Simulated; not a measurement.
# Structure: Honeycomb SiGe bilayer

Honeycomb SiGe bilayer; a = 3.904 Å in the plane. The picture shows the structure after relaxing cell and atoms with PBE with D3(BJ) dispersion.

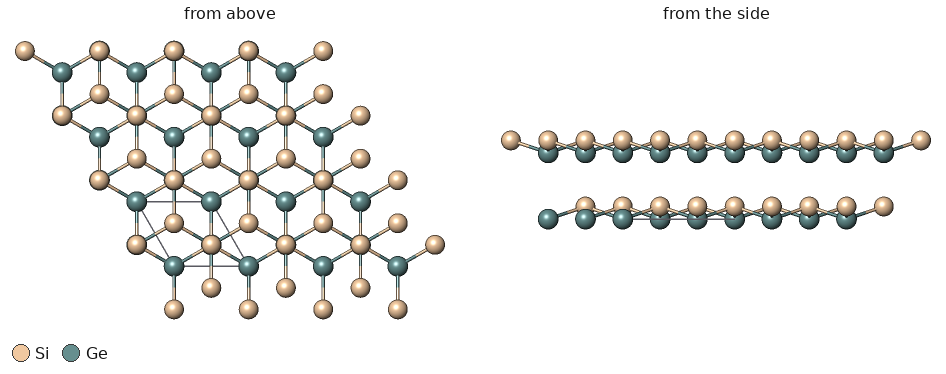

Two layers lie on one another. The gap between them, from the highest nuclei of one to the lowest of the next, measures 2.81 Å, and no bonds cross it. The closest atoms on its two sides are 3.60 Å apart. Each Si has three Ge neighbours, 2.35 Å away, in a flat triangle. Around each Ge lie three Si, in a flat triangle, 2.35 Å away.

Run time: 28 s on 2 threads of AMD EPYC 9R45 (Zen 5), shared host (cell relaxation, PBE-D3(BJ), SiGe, 4 atoms, k-mesh 12×12×1, cutoff 420 eV).
